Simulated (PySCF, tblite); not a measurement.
# C₅H₁₄GeN₂: geometry, infrared bands and NMR shifts

Aim: predict the infrared bands and NMR shifts of C₅H₁₄GeN₂ (`N[C@@H]1CC[C@H]([NH][GeH3])C1`).

Programs: tblite 0.8.0 and PySCF 2.14.0, with density-fitted response routines of our own. Each step states its level of theory. These are calculated values for one molecule in the gas phase, unless marked as measured. Atoms count from 0, in the outputs and in this text.

## 1. The starting structure

22 atoms, charge 0, multiplicity 1; geometry from: force field or distance geometry start.

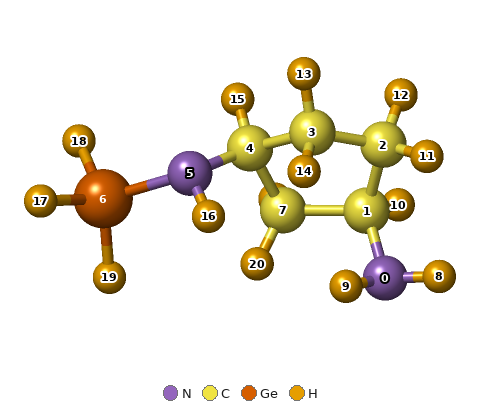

The starting geometry (nitrogen purple, carbon yellow, germanium orange, hydrogen amber), atoms numbered; sticks join atoms by distance.

## 2. Optimising the geometry with GFN2-xTB

Job settings and geometry (Å):

```
{"job": {"kind": "relax", "xc": "GFN2-xTB", "basis": "xTB"}, "charge": 0, "multiplicity": 1}
N     -2.092400     1.385900    -0.199000
C     -1.528900     0.268500    -0.900600
C     -1.812900    -1.007700    -0.132700
C     -0.628100    -1.143300     0.729200
C      0.580700    -0.667500    -0.068400
N      1.476100    -0.167400     0.939500
Ge     3.079700     0.515600     0.318900
C     -0.016100     0.437500    -0.929400
H     -3.102800     1.223400     0.065900
H     -1.522800     1.550700     0.659800
H     -1.944400     0.174800    -1.911500
H     -2.712200    -0.935500     0.520400
H     -1.947200    -1.886100    -0.759300
H     -0.403200    -2.197800     1.028400
H     -0.680400    -0.491400     1.636300
H      0.984300    -1.471100    -0.685900
H      0.971200     0.518100     1.549300
H      4.028100     0.593700     1.570400
H      3.772000    -0.392100    -0.694600
H      2.888200     1.948000    -0.191000
H      0.296900     1.424700    -0.545300
H      0.303800     0.338400    -2.001200
```

On the command line:

```sh
> OMP_NUM_THREADS=1 python probes_run.py task.json out
```

One launch serves the whole session: the jobs run in the order shown.

The program printed:

```text
step      E/eV     max force
  0    -696.32908    2.579
  1    -696.60864    0.851
  2    -696.71630    0.716
  3    -696.81761    0.531
  4    -696.85986    0.489
  5    -696.89473    0.360
  6    -696.91644    0.373
  7    -696.94014    0.330
  8    -696.95491    0.225
  9    -696.96589    0.241
 10    -696.97567    0.292
 11    -696.98608    0.282
 12    -696.99663    0.277
 13    -697.00570    0.179
 14    -697.01213    0.153
 15    -697.01663    0.170
 16    -697.02008    0.148
 17    -697.02257    0.082
 18    -697.02433    0.082
 19    -697.02583    0.085
 20    -697.02729    0.091
 21    -697.02868    0.072
 22    -697.02991    0.071
 23    -697.03100    0.078
 24    -697.03213    0.087
 25    -697.03349    0.078
 26    -697.03529    0.103
 27    -697.03750    0.118
 28    -697.03968    0.114
 29    -697.04144    0.092
 30    -697.04286    0.067
 31    -697.04415    0.076
 32    -697.04536    0.070
 33    -697.04642    0.073
 34    -697.04736    0.061
 35    -697.04830    0.070
 36    -697.04929    0.082
 37    -697.05014    0.074
 38    -697.05075    0.055
 39    -697.05132    0.055
 40    -697.05203    0.091
 41    -697.05296    0.126
 42    -697.05408    0.099
 43    -697.05502    0.058
 44    -697.05554    0.049
 45    -697.05635    0.088
 46    -697.05711    0.087
 47    -697.05776    0.050
 48    -697.05823    0.044
 49    -697.05866    0.068
 50    -697.05913    0.091
 51    -697.05966    0.079
 52    -697.06023    0.060
 53    -697.06094    0.067
 54    -697.06190    0.087
 55    -697.06304    0.103
 56    -697.06413    0.078
 57    -697.06507    0.077
 58    -697.06594    0.075
 59    -697.06696    0.108
 60    -697.06823    0.104
 61    -697.06948    0.082
 62    -697.07033    0.067
 63    -697.07084    0.066
 64    -697.07127    0.058
 65    -697.07170    0.039
 66    -697.07209    0.036
 67    -697.07244    0.054
 68    -697.07277    0.051
 69    -697.07306    0.037
 70    -697.07335    0.034
 71    -697.07363    0.037
 72    -697.07388    0.039
 73    -697.07406    0.025
 74    -697.07421    0.026
 75    -697.07435    0.038
 76    -697.07455    0.053
 77    -697.07480    0.052
 78    -697.07505    0.031
 79    -697.07523    0.033
 80    -697.07536    0.027
 81    -697.07547    0.025
 82    -697.07559    0.018
 83    -697.07573    0.022
 84    -697.07589    0.036
 85    -697.07611    0.049
 86    -697.07637    0.049
 87    -697.07661    0.034
 88    -697.07680    0.032
 89    -697.07698    0.041
 90    -697.07717    0.040
 91    -697.07737    0.027
 92    -697.07749    0.025
 93    -697.07756    0.022
 94    -697.07760    0.017
 95    -697.07764    0.011
 96    -697.07767    0.012
 97    -697.07769    0.009
```

Hardware: 1 thread of Arm Neoverse V1, shared host.

Relaxation path: (not every step is listed)

```csv
step,energy from step 0 (eV),largest force (eV/Å)
0,0.0000,2.5795
1,-0.2796,0.8511
2,-0.3872,0.7163
3,-0.4885,0.5315
4,-0.5308,0.4890
5,-0.5657,0.3598
6,-0.5874,0.3734
7,-0.6111,0.3296
8,-0.6258,0.2255
16,-0.6910,0.1483
24,-0.7031,0.0870
32,-0.7163,0.0704
40,-0.7229,0.0914
48,-0.7292,0.0442
56,-0.7351,0.0780
64,-0.7422,0.0576
72,-0.7448,0.0395
80,-0.7463,0.0266
88,-0.7477,0.0323
92,-0.7484,0.0249
93,-0.7485,0.0217
94,-0.7485,0.0166
95,-0.7486,0.0108
96,-0.7486,0.0119
97,-0.7486,0.0090
```

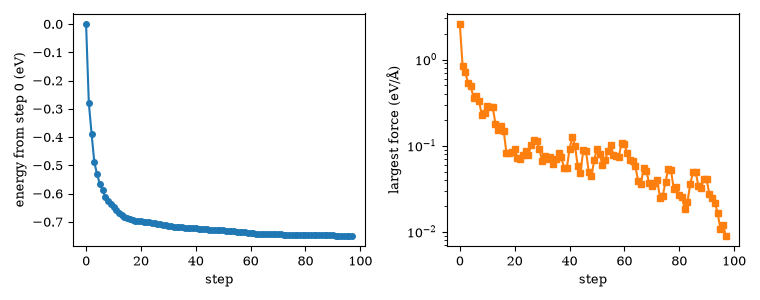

Energy and largest force along the relaxation.

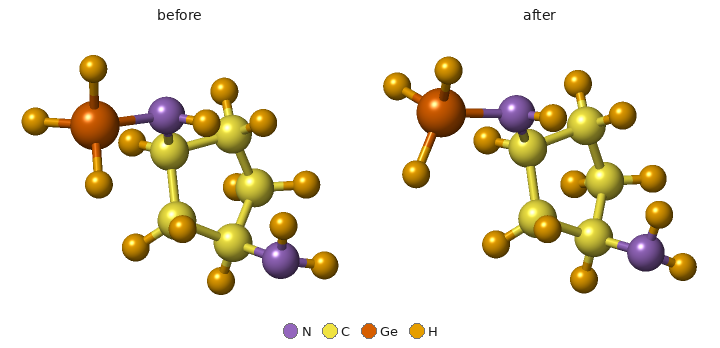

The geometry before (left) and after (right).

Distances of close pairs at the start and the end, largest changes first:

```csv
bond,before (Å),after (Å),change (Å)
Ge6–H17,1.572,1.493,-0.080
C2–C3,1.471,1.524,+0.052
N0–H8,1.057,1.014,-0.043
N5–Ge6,1.850,1.808,-0.043
N5–H16,1.047,1.013,-0.035
C7–H21,1.123,1.089,-0.034
Ge6–H18,1.527,1.494,-0.033
C3–H13,1.119,1.088,-0.031
```

The end geometry stands in the next job.

## 3. Infrared spectrum with GFN2-xTB

Job settings and geometry (Å):

```
{"job": {"kind": "ir", "xc": "GFN2-xTB", "basis": "xTB"}, "charge": 0, "multiplicity": 1}
N     -2.281787     1.378585    -0.065172
C     -1.633604     0.325984    -0.830444
C     -1.758026    -1.081045    -0.209825
C     -0.588569    -1.154656     0.764044
C      0.562974    -0.489261    -0.000807
N      1.590379     0.011728     0.884086
Ge     3.262665     0.377027     0.303184
C     -0.117940     0.584389    -0.881305
H     -3.286686     1.241692    -0.053297
H     -1.956294     1.361747     0.895831
H     -2.077165     0.354430    -1.830177
H     -2.723252    -1.228514     0.276092
H     -1.643697    -1.837916    -0.986771
H     -0.346030    -2.171789     1.065558
H     -0.803942    -0.578314     1.667314
H      1.042124    -1.234765    -0.644499
H      1.201834     0.688997     1.528763
H      4.014354     0.807172     1.518718
H      3.799718    -0.901373    -0.252717
H      3.384753     1.442199    -0.758335
H      0.088301     1.581299    -0.489174
H      0.259477     0.541768    -1.901916
```

The program printed:

```text
mode    cm-1     km/mol
  1      -0.8      0.18
  2      49.0      0.76
  3     113.1      1.12
  4     140.4      0.28
  5     199.5      1.22
  6     283.4     48.97
  7     304.2     18.13
  8     371.3      3.01
  9     395.6      5.35
 10     412.2      5.65
 11     513.4     20.83
 12     540.0     60.35
 13     558.8    191.10
 14     603.6     40.68
 15     664.1      9.85
 16     719.3    151.50
 17     776.9    249.85
 18     820.2    191.07
 19     842.3      3.14
 20     857.1     66.37
 21     859.2     53.50
 22     908.3     14.23
 23     931.8     34.66
 24     951.9     71.08
 25    1001.4     17.33
 26    1030.0     51.01
 27    1051.0      6.51
 28    1075.4     10.38
 29    1091.5     11.82
 30    1124.1     17.16
 31    1149.5    100.27
 32    1156.4      5.69
 33    1169.8      7.11
 34    1231.4     15.16
 35    1250.5      1.87
 36    1253.9      6.05
 37    1279.1      0.75
 38    1294.1     10.43
 39    1307.6      5.50
 40    1316.3      1.44
 41    1356.3     15.85
 42    1371.9     59.80
 43    1478.5      1.80
 44    1483.0      0.17
 45    1497.9      0.24
 46    1567.0     31.29
 47    1914.1    298.70
 48    2026.2    361.72
 49    2083.2    458.34
 50    2916.9     37.63
 51    2941.0     45.72
 52    2961.0     25.90
 53    2983.8     27.41
 54    2987.4     68.72
 55    2994.0     58.79
 56    3002.6     50.65
 57    3016.0     48.19
 58    3377.9      8.06
 59    3386.8     13.54
 60    3418.0     13.08
```

Hardware: 1 thread of Arm Neoverse V1, shared host.

Which atoms move in the most intense modes:

```csv
cm⁻¹,km/mol,atoms
559,191.1,"N5 31 %, H19 27 %, H16 14 %, H17 14 %"
719,151.5,"N5 43 %, H16 22 %"
777,249.8,"H18 42 %, H17 37 %, H19 12 %"
820,191.1,"H17 52 %, H19 25 %, H18 21 %"
1150,100.3,"N5 25 %, C4 20 %, H15 20 %"
1914,298.7,H19 92 %
2026,361.7,"H18 56 %, H17 36 %"
2083,458.3,"H17 58 %, H18 40 %"
```

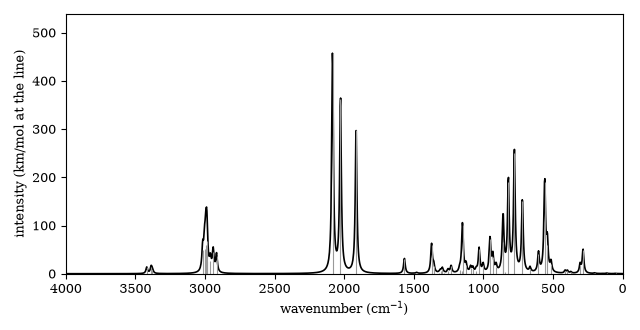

The infrared spectrum from these modes, unscaled. Lines are broadened to a width of 14 cm⁻¹ (Lorentzian).

## 4. NMR shieldings: PBE0/pcSseg-1

Settings changed since step 3:

```diff
@@ -1,2 +1,2 @@
-{"job": {"kind": "ir", "xc": "GFN2-xTB", "basis": "xTB"}, "charge": 0, "multiplicity": 1}
+{"job": {"kind": "nmr", "xc": "PBE0", "basis": "pcSseg-1"}, "charge": 0, "multiplicity": 1}
 N     -2.281787     1.378585    -0.065172
```

Level: GIAO PBE0/pcSseg-1 NMR shielding, non-relativistic, gas phase.

The program printed:

```text
coarse grid: 78168 points
cycle   1  E = -2384.4646782396  dE =  2.621e-01  |g| = 9.753e-01  |ddm| = 4.201e+00
cycle   2  E = -2384.4104215677  dE =  5.426e-02  |g| = 1.063e+00  |ddm| = 1.308e+00
cycle   3  E = -2384.5617214755  dE = -1.513e-01  |g| = 1.486e-01  |ddm| = 8.563e-01
cycle   4  E = -2384.5658156734  dE = -4.094e-03  |g| = 6.044e-02  |ddm| = 1.802e-01
cycle   5  E = -2384.5665064597  dE = -6.908e-04  |g| = 1.003e-02  |ddm| = 6.029e-02
cycle   6  E = -2384.5665267011  dE = -2.024e-05  |g| = 2.896e-03  |ddm| = 1.287e-02
cycle   7  E = -2384.5665284137  dE = -1.713e-06  |g| = 6.314e-04  |ddm| = 3.150e-03
final grid: 166272 points
cycle   8  E = -2384.5665144088  dE = -1.035e-07  |g| = 7.015e-04  |ddm| = 2.918e-03
cycle   9  E = -2384.5665143473  dE =  6.156e-08  |g| = 9.059e-04  |ddm| = 1.338e-03
cycle  10  E = -2384.5665145107  dE = -1.634e-07  |g| = 5.988e-05  |ddm| = 7.396e-04
cycle  11  E = -2384.5665145114  dE = -7.303e-10  |g| = 1.911e-05  |ddm| = 7.552e-05
converged SCF energy = -2384.5665145114

GIAO shielding tensors (ppm)
atom      isotropic    diamagn.    paramagn.     s11        s22        s33       span
  0 N      207.530     315.591    -108.062    159.877    200.904    261.808    101.931
  1 C      130.723     247.576    -116.853    112.612    138.089    141.468     28.855
  2 C      145.162     249.844    -104.681    118.640    148.100    168.748     50.109
  3 C      148.914     246.036     -97.122    120.495    145.588    180.660     60.165
  4 C      125.133     245.264    -120.131     91.898    128.434    155.067     63.169
  5 N      225.140     324.115     -98.975    177.644    211.905    285.870    108.226
  6 Ge    1477.086    2754.910   -1277.824   1345.059   1419.395   1666.803    321.743
  7 C      136.533     247.605    -111.072     94.435    150.465    164.699     70.264
  8 H       31.165      30.603       0.562     24.213     27.051     42.231     18.019
  9 H       30.757      32.946      -2.188     24.362     31.530     36.380     12.018
 10 H       28.481      31.372      -2.892     24.424     26.688     34.330      9.905
 11 H       30.527      31.642      -1.114     26.581     27.824     37.177     10.595
 12 H       30.028      31.671      -1.643     25.964     27.665     36.456     10.492
 13 H       29.690      30.483      -0.793     25.486     27.787     35.798     10.312
 14 H       30.439      31.923      -1.485     27.008     30.199     34.110      7.102
 15 H       28.763      33.275      -4.512     25.139     29.422     31.728      6.589
 16 H       32.517      34.852      -2.335     22.843     34.187     40.521     17.678
 17 H       27.550      28.087      -0.537     20.540     22.767     39.342     18.802
 18 H       27.574      28.868      -1.294     20.717     23.373     38.632     17.914
 19 H       26.987      28.434      -1.446     19.491     23.095     38.376     18.885
 20 H       30.696      32.509      -1.813     26.033     32.169     33.886      7.853
 21 H       28.866      32.102      -3.236     24.361     29.196     33.040      8.679
```

It took 56 s on 1 thread of Arm Neoverse V1, shared host; peak memory 0.97 GiB.

The references, computed at this level on geometries of the same kind, shield at (ppm): 1H TMS 31.72, 13C TMS 186.9, 15N NH3 267.7, 73Ge GeMe4 1331. Their shielding less the atom's gives the shift. The references are single molecules in the gas phase, so shifts against H2O, NH3, PH3, H3PO4 or CFCl3 are not on the usual liquid scales and can be off by tens of ppm. Atoms listed in one row are averaged.

```csv
atoms,environment,σ (ppm),δ (ppm)
C4,sp3 CH bonded to N,125.1,61.8
C1,sp3 CH bonded to N,130.7,56.2
C7,sp3 CH2 in a ring,136.5,50.4
C2,sp3 CH2 in a ring,145.2,41.8
C3,sp3 CH2 in a ring,148.9,38.0
"H17, H18, H19",hydrogen on a germanium bonded to N,27.37,4.35
H10,hydrogen on an sp3 CH bonded to N,28.48,3.24
H15,hydrogen on an sp3 CH bonded to N,28.76,2.95
H21,hydrogen on an sp3 CH2 in a ring,28.87,2.85
H13,hydrogen on an sp3 CH2 in a ring,29.69,2.03
H12,hydrogen on an sp3 CH2 in a ring,30.03,1.69
H14,hydrogen on an sp3 CH2 in a ring,30.44,1.28
H11,hydrogen on an sp3 CH2 in a ring,30.53,1.19
H20,hydrogen on an sp3 CH2 in a ring,30.70,1.02
"H8, H9",hydrogen on an amine nitrogen,30.96,0.76
H16,"hydrogen on a nitrogen bonded to C, Ge",32.52,-0.80
N0,amine nitrogen,207.5,60.2
N5,"nitrogen bonded to C, Ge, H",225.1,42.6
Ge6,"germanium bonded to N, 3 H",1477,-146
```

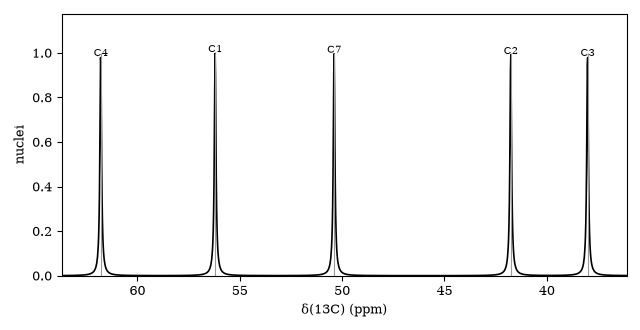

13C lines at the computed shifts, without couplings. Lines are broadened to a width of 0.10 ppm (Lorentzian).

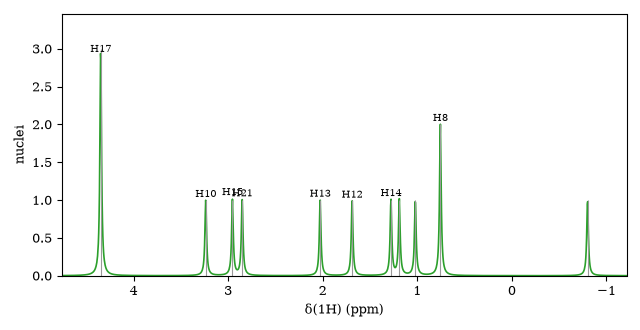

1H lines at the computed shifts, without couplings. Lines are broadened to a width of 0.02 ppm (Lorentzian).

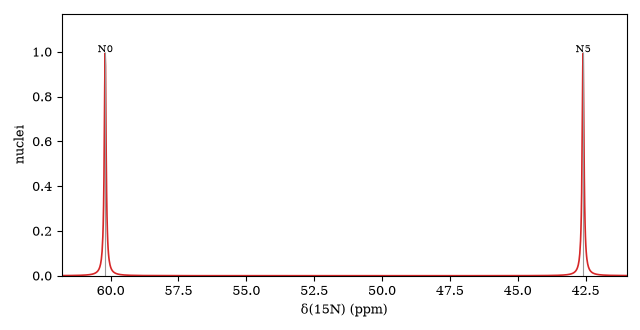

15N lines at the computed shifts, without couplings. Lines are broadened to a width of 0.08 ppm (Lorentzian).

Charges from the same density, by scheme (e):

```csv
atoms,Mulliken,IAO,Hirshfeld,ESP fit
N0,-0.40,-0.57,-0.24,-1.01
C1,-0.17,0.00,0.02,0.33
C2,-0.16,-0.29,-0.08,-0.32
C3,-0.13,-0.26,-0.08,-0.12
C4,-0.10,0.00,0.02,0.47
N5,-0.70,-0.64,-0.25,-0.94
Ge6,0.43,0.62,0.34,0.45
C7,-0.07,-0.30,-0.09,-0.35
```

Hirshfeld charges:

N0 -0.24; C1 0.02; C2 -0.08; C3 -0.08; C4 0.02; N5 -0.25; Ge6 0.34; C7 -0.09; H8 0.11; H9 0.10; H10 0.04; H11 0.03; H12 0.04; H13 0.04; H14 0.03; H15 0.03; H16 0.10; H17 -0.07; H18 -0.07; H19 -0.08; H20 0.03; H21 0.04

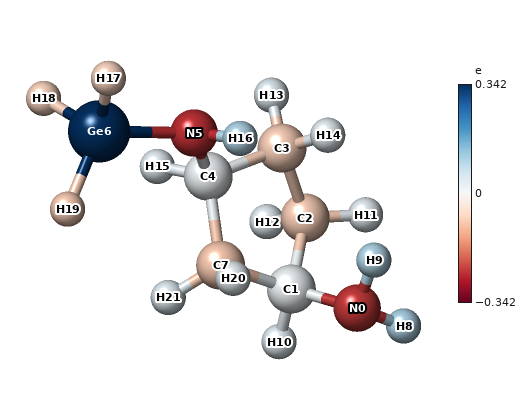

Hirshfeld charges, as colours on the atoms.

Mayer bond orders: N0–C1 1.02, C1–C2 1.00, C2–C3 1.01, C3–C4 1.00, C4–N5 0.92, N5–Ge6 0.92, C4–C7 0.99, C7–C1 0.98.

Ring of atoms C1, C2, C3, C4, C7: NICS(0) -5.0, NICS(1) -3.8, NICS(1)zz -2.6 ppm (means of both faces).

## 5. Summary of results

```
                                                              quantity                                                                  value
                             strongest single infrared mode (GFN2-xTB)                                                  2083 cm⁻¹, 458 km/mol
                                          zero-point energy (GFN2-xTB)                                                         114.9 kcal/mol
                                13C shifts against TMS (PBE0/pcSseg-1)                                       61.8, 56.2, 50.4, 41.8, 38.0 ppm
1H shifts against TMS (PBE0/pcSseg-1, means over atoms taken as alike)  4.35, 3.24, 2.95, 2.85, 2.03, 1.69, 1.28, 1.19, 1.02, 0.76, -0.80 ppm
                                15N shifts against NH3 (PBE0/pcSseg-1)                                                         60.2, 42.6 ppm
                             73Ge shifts against GeMe4 (PBE0/pcSseg-1)                                                               -146 ppm
```

In words: The optimisation took 97 steps and gained 0.749 eV; among the close pairs (by a distance rule), Ge6–H17 changed most, from 1.572 to 1.493 Å. The lowest mode is slightly imaginary (1i cm⁻¹), a soft motion within the noise of the Hessian, so the minimum is not strictly shown. The strongest single mode, at 2083 cm⁻¹, moves mainly H17 and H18. Unscaled tight-binding wavenumbers are off by several per cent, some by more. Its intensities can rank the bands wrongly. At PBE0/pcSseg-1: The widest tensor belongs to Ge6: span 322 ppm, with a paramagnetic part of -1278 ppm. Spin-orbit coupling is left out, which matters for shieldings and couplings at and beside the heavy atoms.
